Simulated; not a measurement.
## Electronic structure of CH$_{5}$B···H$_{4}$OSi in real space

```xyz
13

B     0.1035    0.4712    0.3072
C    -0.0289    0.2571    1.8800
H    -0.9523   -0.2237    2.1912
H     0.8206   -0.2529    2.3294
H    -0.0455    1.2520    2.3320
H     1.1761    0.6245   -0.1861
H    -0.8653    0.6362   -0.3648
O     0.1057   -2.1333    0.2009
Si   -0.9559   -3.2313   -0.4376
H    -0.5679   -4.6094   -0.0814
H    -2.3208   -2.9928    0.0727
H    -0.9201   -3.0638   -1.8957
H     0.0692   -1.9436    1.1510
```

Not at a stationary point (largest force 1.4 eV/Å).

The calculation used RHF/6-31G*.

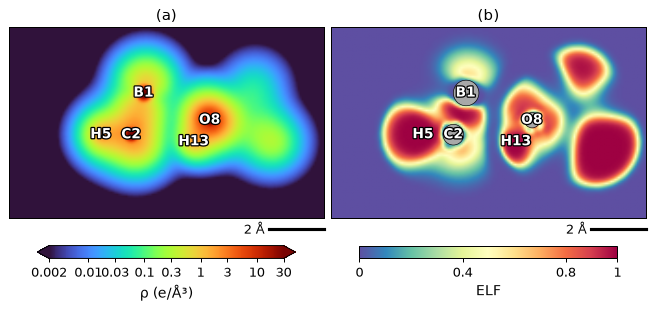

Figure 1. (a) electron density; (b) electron localisation function on the plane of atoms B1, C2 and H5. Grey discs cover the atomic cores in the ELF map.

### Describe what can be read from this map.

- The plane passes through B, C, H and O nuclei.
- B1···O8 (2.61 Å): the density falls to about 0.08 e/Å³ on the way; the ELF is about 0.10 at the midpoint.
- C–B (1.59 Å): ρ at the midpoint is about 1.4 e/Å³; the ELF peaks at about 1 between the atoms, as expected for a covalent bond.
- O–H (0.97 Å): ρ is about 3.5 e/Å³ halfway; the ELF climbs to about 1 towards the hydrogen, as it does in any bond to H (a covalent bond by its length).
- C–H (1.09 Å): ρ is about 1.9 e/Å³ halfway; the ELF climbs to about 1 towards the hydrogen: an ordinary covalent bond to hydrogen.

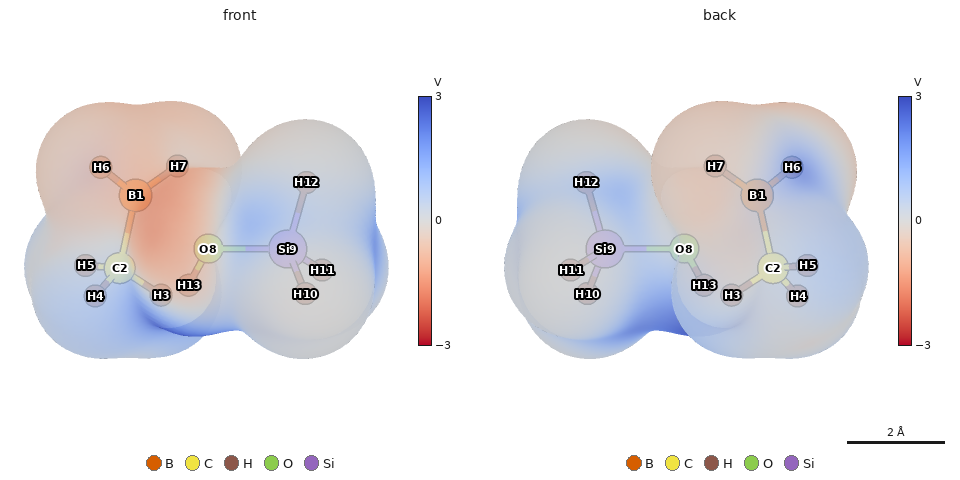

Figure 2. The electrostatic potential painted on the density surface at 0.002 e/bohr³, seen from the front and from behind; red is negative and blue positive.

### Describe the electrostatic potential map.

The most negative region (about −1.4 V) lies over O8, the most positive (about +2.7 V) over H13. O8 is a likely acceptor of a hydrogen bond.

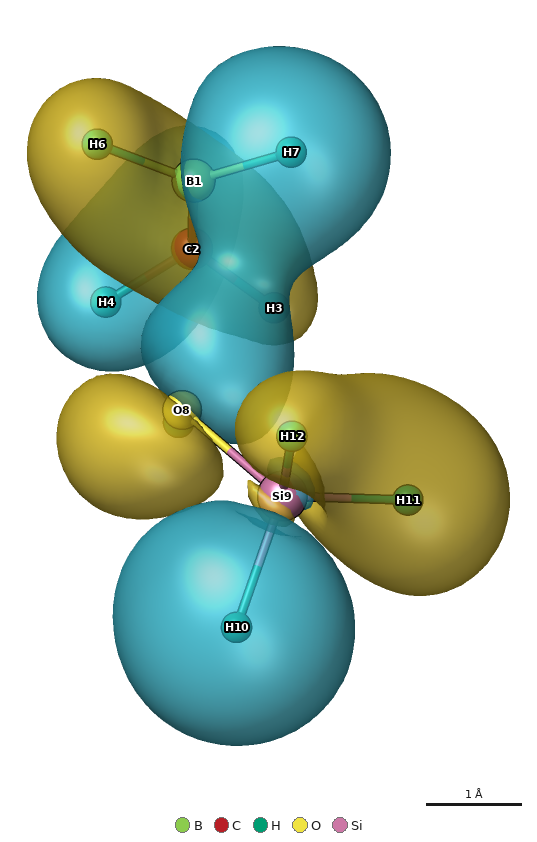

Figure 3. The HOMO−1 at ±0.06 Å⁻³ᐟ² (yellow and cyan are the two phases), seen at an oblique angle.

### What is the character of this orbital?

Its weight (Hirshfeld) is mainly on Si9 (about 20 %), H10 (about 20 %), O8 (about 15 %), B1 (about 10 %), C2 (about 10 %) and H11 (about 10 %). Its energy is −12.53 eV.

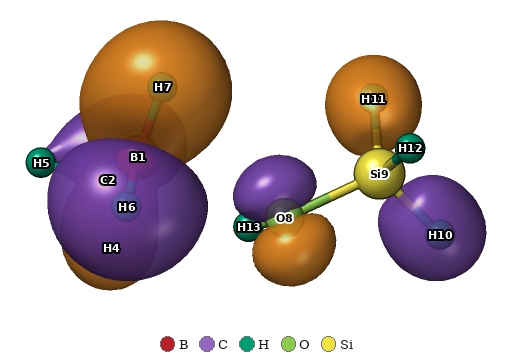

Figure 4. The HOMO at ±0.08 Å⁻³ᐟ² (orange and purple are the two phases), seen from one side.

### What is the character of this orbital?

Its weight (Hirshfeld) is mainly on B1 (about 30 %), H6 (about 20 %), H7 (about 15 %), C2 (about 10 %) and O8 (about 5 %). Its energy is −12.43 eV.

The run behind this (13 atoms in its input) took 45 s of wall time on one thread of AMD EPYC 7R43 (Zen 3), with a peak memory of 0.17 GiB. The command was `dft run input.yaml --threads 1 --pin off --max-ram 2048MiB --backend cpu --events-out ev --progress --plain --runs-dir out`. The host was shared, and the program was a development build.
